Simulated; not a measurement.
# Li3Si3Ag2: a short molecular-dynamics run

What does Li3Si3Ag2 do over 40 steps of 0.5 fs at constant energy, with velocities drawn for 1200 K? The cell is an element-swapped structure of 16 atoms, taken as it stands, without a relaxation.

All numbers below are computed with an electronic-structure code (DFT PBEsol, plane waves, PAW, scalar-relativistic, no spin polarisation).

**1. The system as given**

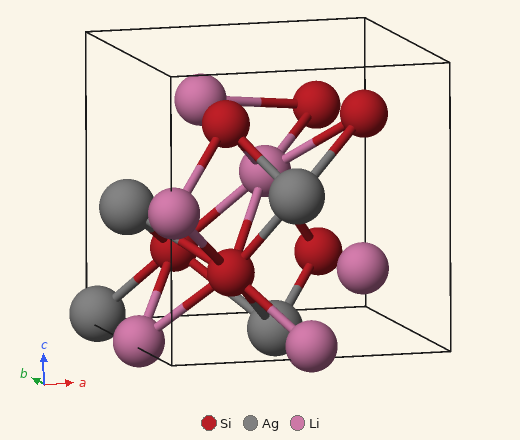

The starting structure, seen slightly off an axis (silicon red, silver grey, lithium pink). Each atom of the cell is drawn once.

Structure file:

```xyz
16
Lattice="6.1863 -0.0046 0.0018 -0.0046 6.1123 0.0307 0.0018 0.0312 6.1963" Properties=species:S:1:pos:R:3 pbc="T T T"
Si    1.6321    1.3160    1.5666
Si    1.6162    1.5983    4.7146
Si    4.6784    5.0270    4.4530
Si    4.5320    4.4268    1.4062
Ag    0.0907    5.9200    0.0536
Ag    2.7521    0.1851    3.3208
Ag    3.1039    2.9053    0.0596
Ag    6.1179    3.2365    2.7648
Li    6.1789    0.0594    3.1064
Li    2.9970    6.0659    0.1575
Li    2.9375    3.0749    3.4147
Li    0.0493    2.8305    6.1396
Si    1.3613    4.5224    1.6225
Si    4.6460    1.4888    4.8059
Li    4.6160    1.4973    1.4860
Li    1.9526    4.5103    4.7742
```

**2. The run**

File input.yaml:

```yaml
crystal:
  lattice:
    - [6.18627124, -0.00455412, 0.00180543]
    - [-0.00455412, 6.11230777, 0.03066824]
    - [0.00183747, 0.03121998, 6.19627669]
  atoms:
    - { symbol: Si, position: [0.263909, 0.214212, 0.251696] }
    - { symbol: Si, position: [0.261223, 0.257805, 0.759522] }
    - { symbol: Si, position: [0.756652, 0.819356, 0.714381] }
    - { symbol: Si, position: [0.733051, 0.723654, 0.223149] }
    - { symbol: Ag, position: [0.015378, 0.96853, 0.00385] }
    - { symbol: Ag, position: [0.444736, 0.027884, 0.535675] }
    - { symbol: Ag, position: [0.502086, 0.475651, 0.007119] }
    - { symbol: Ag, position: [0.9892, 0.527975, 0.443305] }
    - { symbol: Li, position: [0.998663, 0.007906, 0.501006] }
    - { symbol: Li, position: [0.485182, 0.992668, 0.020365] }
    - { symbol: Li, position: [0.475045, 0.500623, 0.548475] }
    - { symbol: Li, position: [0.008012, 0.458032, 0.988591] }
    - { symbol: Si, position: [0.220522, 0.738729, 0.258135] }
    - { symbol: Si, position: [0.75096, 0.240172, 0.774205] }
    - { symbol: Li, position: [0.746285, 0.244309, 0.238394] }
    - { symbol: Li, position: [0.315944, 0.734229, 0.766764] }
kpoints:
  mp_grid: { grid: [3, 3, 3] }
magnetization:
  spin_polarized: false
scf:
  occupations: { method: fermi_dirac, width: 0.05 }
hamiltonian:
  pseudopotentials: { kind: paw }
  xc: pbesol
basis:
  ecutwfc: 420
md:
  timestep: 0.5
  n_steps: 40
  ensemble: nve
  temperature: 1200.0
  initial_velocities: maxwell_boltzmann
  seed: 840754
```

Run with:

```sh
$ dft run input.yaml --threads 2 --pin off --max-ram 2560MiB --backend cpu --events-out ev --progress --plain --runs-dir out
```

The log of the run (excerpt; [...] marks lines left out):

```text
Warning: md: disabling space-group detection — thermal motion breaks the input geometry's symmetry, so no spatial operation reduces the k-mesh or symmetrises the density; time reversal is kept, so that k and −k are solved as one point where they differ and the mesh holds both, and exact [...]
Warning: RAYON_NUM_THREADS=2 ignored (pool sized by the plan → 2); use --threads N
[...]
Pseudopotentials: kind: paw
Pseudopotential: Si, paw, valence charge 4, recommended cutoff 420 eV (normal), Si.paw
Pseudopotential: Ag, paw, valence charge 19, recommended cutoff 420 eV (normal), Ag.paw
Pseudopotential: Li, paw, valence charge 3, recommended cutoff 420 eV (normal), Li.paw
Functional definition: PBEsol
[...]
Crystal: 16 atoms, lattice volume = 234.290 Å³
Basis set: ecut = 420 eV, 4587 PW (Γ), exchange–correlation on 90×90×90 points (8 copies of the dense FFT grid, shifted against one another)
Bands: 75, of which v1, the nominal top of the filled ones, is band 59 counted from 1 (58 counted from 0)
Symmetry: 1 space group operations
k-points: 14 of 27 (time reversal used)
[...]
SCF iter   1: F=—  HF=-35035.152020 eV  |F-HF|=—  |Δ(HF+E_count)|=         —  Δρ=5.54e-3  dr2=7.06e-2  ethr=1.77e-3  ⟨swp⟩=6.9  Hψ=4254  notcnv=0  defer=44
[...]
md step     0: t =     0.00 fs  T =  1200.0 K  F+E_penalty+E_count = -35035.13337986 eV  E_kin = 2.326680 eV  conserved = -35032.80669988 eV  (9 SCF iters)
[...]
md step     4: t =     2.00 fs  T =  1250.9 K  F+E_penalty+E_count = -35035.23214336 eV  E_kin = 2.425424 eV  conserved = -35032.80671960 eV  (7 SCF iters)
md step     5: t =     2.50 fs  T =  1264.5 K  F+E_penalty+E_count = -35035.25841068 eV  E_kin = 2.451686 eV  conserved = -35032.80672482 eV  (2 SCF iters)
```

**3. More of the same log**

Output, continued (excerpt; [...] marks lines left out):

```text
md step     6: t =     3.00 fs  T =  1278.3 K  F+E_penalty+E_count = -35035.28513561 eV  E_kin = 2.478406 eV  conserved = -35032.80672982 eV  (2 SCF iters)
[...]
md step    14: t =     7.00 fs  T =  1391.2 K  F+E_penalty+E_count = -35035.50414286 eV  E_kin = 2.697365 eV  conserved = -35032.80677743 eV  (2 SCF iters)
[...]
md step    22: t =    11.00 fs  T =  1489.9 K  F+E_penalty+E_count = -35035.69560526 eV  E_kin = 2.888776 eV  conserved = -35032.80682956 eV  (2 SCF iters)
[...]
md step    30: t =    15.00 fs  T =  1548.8 K  F+E_penalty+E_count = -35035.80978346 eV  E_kin = 3.002927 eV  conserved = -35032.80685636 eV  (8 SCF iters)
[...]
md step    38: t =    19.00 fs  T =  1556.8 K  F+E_penalty+E_count = -35035.82522686 eV  E_kin = 3.018407 eV  conserved = -35032.80682007 eV  (2 SCF iters)
[...]
NSCF: frozen V_eff on 14 k-points
[...]
SCF converged after 7 iterations
Free energy (F): -35035.816449 eV
[...]
E sigma→0 (E₀):  -35035.803949 eV
Entropy (-TS):   -0.025001 eV (-1.563 meV/atom)
Fermi energy:    10.072113 eV
[...]
--- Forces (eV/Å), atoms counted from 1 ---
  atom   1  Si    -0.99400876     0.91338400    -0.53540880
  atom   2  Si    -0.13602491     0.02788974    -0.31024488
  atom   3  Si    -0.07139370    -1.39062310    -0.71075919
  atom   4  Si     0.01640777     1.09323938    -0.68672008
  atom   5  Ag    -0.34316985     1.04254502     0.58601957
  atom   6  Ag     0.83964589    -0.73371395     0.01717921
  atom   7  Ag     0.00768784     0.52491300     0.38296369
  atom   8  Ag     0.29665713    -0.69376930     1.42423158
[...]
--- Band table (eV; the first three rows and the last of 14) ---
[...]
--- MD trajectory: 40 steps, t = 0.0 → 20.0 fs ---
  final state: T = 1552.2 K   F+E_penalty+E_count = -35035.81644938 eV   E_kin = 3.009647 eV
  conserved energy: peak-to-peak 1.565e-4 eV (9.780e-6 eV/atom) over 20.0 fs
```

Run time: 9.7 min. Hardware: 2 threads of Arm Neoverse N1, shared host; peak memory 0.73 GiB.

**4. The trajectory**

One step in 2; energies are changes from step 0; msd is the mean square displacement from the start, the centre of mass held:

| time (fs) | T (K) | potential energy change (meV/atom) | total energy change (meV/atom) | msd Li (Å²) | msd Si (Å²) | msd Ag (Å²) |
| --- | --- | --- | --- | --- | --- | --- |
| 0.0 | 1200 | 0.0 | 0.00 | 0.000 | 0.000 | 0.000 |
| 1.0 | 1225 | -3.0 | 0.00 | 0.001 | 0.000 | 0.000 |
| 2.0 | 1251 | -6.2 | 0.00 | 0.002 | 0.000 | 0.000 |
| 3.0 | 1278 | -9.5 | 0.00 | 0.005 | 0.001 | 0.000 |
| 4.0 | 1306 | -12.9 | 0.00 | 0.009 | 0.001 | 0.000 |
| 5.0 | 1335 | -16.3 | 0.00 | 0.013 | 0.002 | 0.001 |
| 6.0 | 1363 | -19.8 | 0.00 | 0.019 | 0.003 | 0.001 |
| 7.0 | 1391 | -23.2 | 0.00 | 0.027 | 0.005 | 0.001 |
| 8.0 | 1418 | -26.5 | -0.01 | 0.035 | 0.006 | 0.001 |
| 9.0 | 1444 | -29.6 | -0.01 | 0.044 | 0.008 | 0.002 |
| 10.0 | 1468 | -32.5 | -0.01 | 0.054 | 0.010 | 0.002 |
| 11.0 | 1490 | -35.1 | -0.01 | 0.066 | 0.013 | 0.003 |
| 12.0 | 1509 | -37.5 | -0.01 | 0.078 | 0.015 | 0.003 |
| 13.0 | 1526 | -39.5 | -0.01 | 0.091 | 0.018 | 0.004 |
| 14.0 | 1539 | -41.1 | -0.01 | 0.105 | 0.021 | 0.004 |
| 15.0 | 1549 | -42.3 | -0.01 | 0.120 | 0.025 | 0.005 |
| 16.0 | 1555 | -43.1 | -0.01 | 0.136 | 0.029 | 0.006 |
| 17.0 | 1559 | -43.5 | -0.01 | 0.152 | 0.033 | 0.006 |
| 18.0 | 1559 | -43.5 | -0.01 | 0.168 | 0.037 | 0.007 |
| 19.0 | 1557 | -43.2 | -0.01 | 0.185 | 0.042 | 0.008 |
| 20.0 | 1552 | -42.7 | -0.01 | 0.202 | 0.047 | 0.009 |

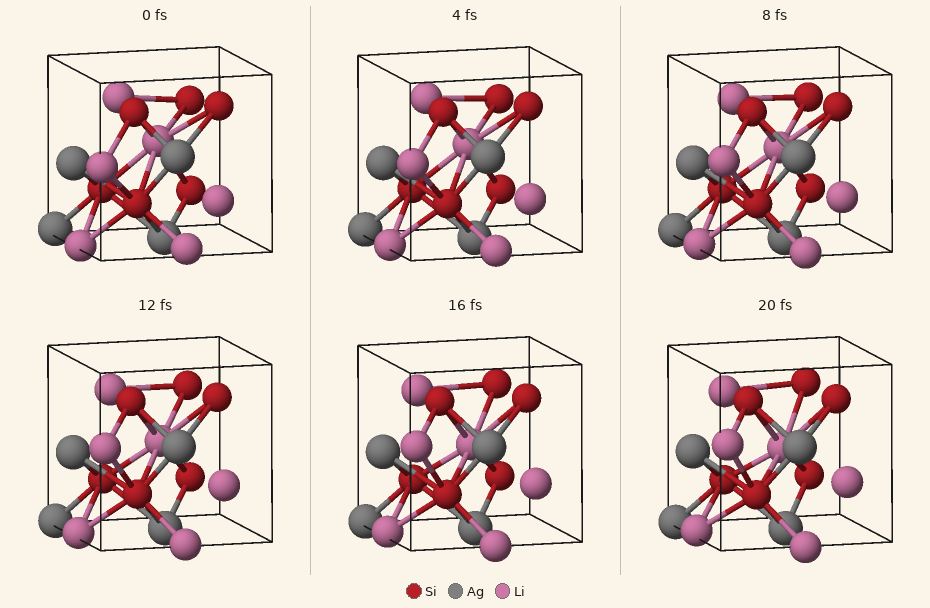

The system at six times, viewed slightly off an axis. Each atom of the cell is drawn once. Atoms are followed across the cell's faces. Sticks are the contacts of the first frame, kept unless stretched by 40 %.

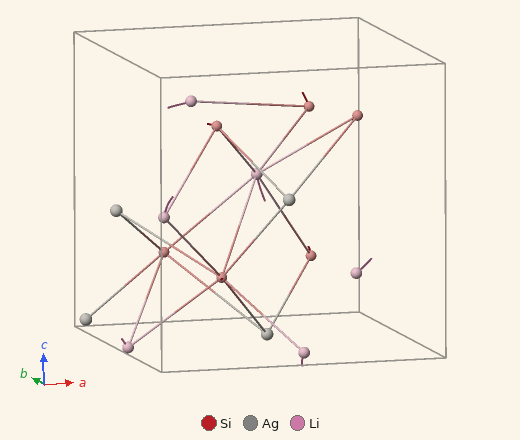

The track of every atom over the whole run, drawn from its starting place (pale balls).

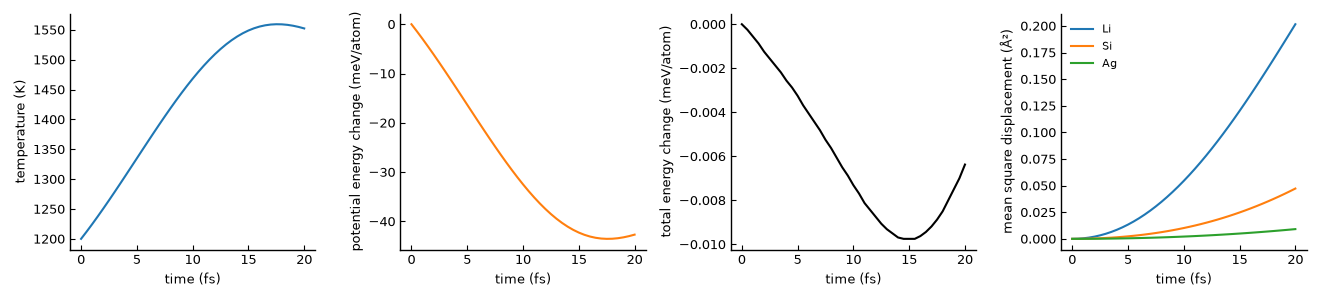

Traces against time; each panel has its own scale.

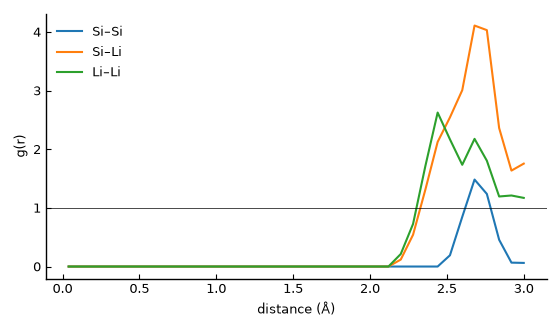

Pair distribution functions over the second half of the run, in bins of 0.08 Å, lightly smoothed, out to 3.1 Å.

First peaks of g(r) (not always the tallest), and, where a minimum follows, the mean number of second-named atoms round a first-named one up to the next minimum:

| pair | peak (Å) | height | minimum (Å) | neighbours |
| --- | --- | --- | --- | --- |
| Si–Si | 2.68 | 1.5 | - | - |
| Si–Li | 2.68 | 4.1 | - | - |
| Li–Li | 2.44 | 2.6 | - | - |

**5. Snapshots as a file**

Positions (Å) and forces (eV/Å):

```xyz
16
Lattice="6.186 -0.005 0.002 -0.005 6.112 0.031 0.002 0.031 6.196" Properties=species:S:1:pos:R:3:forces:R:3 pbc="T T T" time_fs=3.5 T=1292 dE=-0.1788
Si    1.635    1.284    1.568   -1.314    1.018   -0.464
Si    1.598    1.623    4.717   -1.231    0.479    0.624
Si    4.660    5.031    4.503   -0.907   -1.239    0.688
Si    4.531    4.439    1.439   -0.253    1.018    0.006
Ag    0.091    5.907    0.036   -0.217    0.556   -0.211
Ag    2.764    0.198    3.317    1.576   -1.114   -0.731
Ag    3.110    2.897    0.055   -0.053    0.296    0.300
Ag    6.114    3.238    2.772   -0.485   -1.867    2.351
Li    6.191    0.030    3.209    0.555    0.412   -0.492
Li    2.971    6.059    0.100    0.441   -0.302    0.034
Li    2.954    3.079    3.325    0.690    0.145   -0.732
Li    0.023    2.806    6.168    0.060    0.695    0.155
Si    1.360    4.527    1.618    2.034    0.988   -0.956
Si    4.629    1.504    4.795    0.243   -0.381   -1.017
Li    4.680    1.493    1.538   -0.199   -0.422    0.235
Li    1.895    4.554    4.745   -0.940   -0.282    0.210
16
Lattice="6.186 -0.005 0.002 -0.005 6.112 0.031 0.002 0.031 6.196" Properties=species:S:1:pos:R:3:forces:R:3 pbc="T T T" time_fs=6.5 T=1377 dE=-0.3438
Si    1.633    1.259    1.568   -1.372    1.019   -0.545
Si    1.578    1.647    4.721   -1.011    0.450    0.376
Si    4.641    5.031    4.548   -0.936   -1.305    0.535
Si    4.530    4.453    1.467   -0.300    1.022   -0.141
Ag    0.092    5.896    0.020   -0.221    0.626   -0.093
Ag    2.776    0.208    3.314    1.531   -1.024   -0.542
Ag    3.115    2.891    0.052   -0.029    0.382    0.339
Ag    6.111    3.237    2.780   -0.307   -1.720    2.288
Li    6.210    0.011    3.291    0.574    0.421   -0.609
Li    2.955    6.048    0.051    0.435   -0.218    0.177
Li    2.977    3.085    3.237    0.508    0.100   -0.445
Li    0.001    2.795    6.194    0.083    0.703    0.140
Si    1.365    4.535    1.610    1.863    0.939   -0.815
Si    4.616    1.516    4.782    0.263   -0.344   -0.948
Li    4.732    1.483    1.585   -0.334   -0.491    0.117
Li    1.833    4.588    4.724   -0.748   -0.561    0.169
16
Lattice="6.186 -0.005 0.002 -0.005 6.112 0.031 0.002 0.031 6.196" Properties=species:S:1:pos:R:3:forces:R:3 pbc="T T T" time_fs=10.0 T=1468 dE=-0.5199
Si    1.625    1.235    1.565   -1.368    0.999   -0.615
Si    1.551    1.675    4.727   -0.749    0.377    0.111
Si    4.615    5.025    4.602   -0.859   -1.346    0.270
Si    4.528    4.473    1.500   -0.296    1.028   -0.301
Ag    0.092    5.884    0.002   -0.238    0.726    0.072
Ag    2.791    0.219    3.309    1.425   -0.924   -0.335
Ag    3.120    2.883    0.048   -0.006    0.457    0.384
Ag    6.106    3.235    2.792   -0.086   -1.473    2.140
Li    6.240   -0.005    3.377    0.472    0.395   -0.713
Li    2.943    6.033   -0.004    0.360   -0.088    0.336
Li    3.013    3.093    3.129    0.287    0.013   -0.113
Li   -0.023    2.793    6.227    0.079    0.682    0.107
Si    1.379    4.547    1.598    1.601    0.823   -0.584
Si    4.602    1.529    4.764    0.302   -0.286   -0.850
Li    4.787    1.464    1.643   -0.449   -0.563   -0.007
Li    1.749    4.618    4.701   -0.476   -0.819    0.099
16
Lattice="6.186 -0.005 0.002 -0.005 6.112 0.031 0.002 0.031 6.196" Properties=species:S:1:pos:R:3:forces:R:3 pbc="T T T" time_fs=13.5 T=1533 dE=-0.6450
Si    1.612    1.215    1.560   -1.291    0.968   -0.637
Si    1.521    1.706    4.733   -0.504    0.270   -0.098
Si    4.585    5.014    4.657   -0.659   -1.365   -0.061
Si    4.524    4.498    1.531   -0.226    1.044   -0.453
Ag    0.092    5.873   -0.016   -0.269    0.839    0.260
Ag    2.808    0.229    3.303    1.262   -0.840   -0.165
Ag    3.126    2.877    0.044    0.008    0.504    0.413
Ag    6.102    3.231    2.806    0.109   -1.187    1.929
Li    6.277   -0.014    3.450    0.254    0.351   -0.802
Li    2.937    6.016   -0.052    0.213    0.070    0.480
Li    3.053    3.101    3.018    0.064   -0.116    0.203
Li   -0.046    2.802    6.262    0.047    0.631    0.064
Si    1.399    4.563    1.584    1.309    0.670   -0.312
Si    4.588    1.541    4.742    0.354   -0.217   -0.730
Li    4.835    1.435    1.700   -0.514   -0.613   -0.115
Li    1.657    4.635    4.680   -0.156   -1.008    0.024
16
Lattice="6.186 -0.005 0.002 -0.005 6.112 0.031 0.002 0.031 6.196" Properties=species:S:1:pos:R:3:forces:R:3 pbc="T T T" time_fs=16.5 T=1557 dE=-0.6932
Si    1.596    1.201    1.553   -1.175    0.940   -0.612
Si    1.493    1.733    4.739   -0.318    0.162   -0.224
Si    4.558    5.000    4.705   -0.410   -1.377   -0.368
Si    4.520    4.522    1.556   -0.125    1.067   -0.573
Ag    0.091    5.864   -0.031   -0.303    0.938    0.423
Ag    2.823    0.237    3.299    1.083   -0.783   -0.058
Ag    3.131    2.871    0.042    0.013    0.524    0.414
Ag    6.098    3.227    2.820    0.229   -0.944    1.711
Li    6.314   -0.017    3.503    0.014    0.317   -0.879
Li    2.935    6.003   -0.088    0.040    0.221    0.583
Li    3.088    3.107    2.926   -0.124   -0.260    0.458
Li   -0.065    2.819    6.292    0.006    0.566    0.025
Si    1.421    4.579    1.571    1.058    0.531   -0.068
Si    4.578    1.550    4.720    0.404   -0.153   -0.607
Li    4.869    1.402    1.748   -0.531   -0.625   -0.198
Li    1.575    4.635    4.662    0.139   -1.125   -0.027
16
Lattice="6.186 -0.005 0.002 -0.005 6.112 0.031 0.002 0.031 6.196" Properties=species:S:1:pos:R:3:forces:R:3 pbc="T T T" time_fs=20.0 T=1552 dE=-0.6831
Si    1.573    1.188    1.543   -0.994    0.913   -0.535
Si    1.459    1.765    4.744   -0.136    0.028   -0.310
Si    4.524    4.978    4.759   -0.071   -1.391   -0.711
Si    4.514    4.555    1.583    0.016    1.093   -0.687
Ag    0.091    5.855   -0.049   -0.343    1.043    0.586
Ag    2.843    0.245    3.293    0.840   -0.734    0.017
Ag    3.137    2.865    0.039    0.008    0.525    0.383
Ag    6.094    3.221    2.838    0.297   -0.694    1.424
Li    6.356   -0.016    3.550   -0.262    0.289   -0.966
Li    2.933    5.991   -0.120   -0.184    0.408    0.667
Li    3.127    3.109    2.825   -0.329   -0.453    0.725
Li   -0.087    2.847    6.329   -0.047    0.472   -0.017
Si    1.450    4.600    1.555    0.783    0.374    0.206
Si    4.568    1.560    4.693    0.465   -0.075   -0.436
Li    4.901    1.354    1.800   -0.511   -0.590   -0.288
Li    1.483    4.618    4.641    0.470   -1.209   -0.058
```

**6. What came out**

```
                             quantity                             value
                               length                40 steps of 0.5 fs
     temperature, first and last step                   1200 and 1552 K
             temperature, second half  mean 1534 K, from 1468 to 1559 K
        potential energy, second half       -41 meV/atom from the start
   largest change of the total energy                     0.01 meV/atom
mean square displacement, second half   Li 0.123, Si 0.026, Ag 0.005 Å²
```

**Reading.** The temperature starts at 1200 K and averages 1534 K in the second half, where it ranges from 1468 to 1559 K; the start was no minimum (force components up to 2.3 eV/Å), and the potential energy that it sheds (41 meV/atom) turns into motion. The total energy strays from its start by at most 0.01 meV/atom, under 0.1 % of the mean kinetic energy, which is good for a step of 0.5 fs. The farthest move is 0.62 Å, against a mean nearest distance of 2.3 Å at the start: no atom has changed site so far. Averages from a run of 20 fs with 16 atoms are rough.
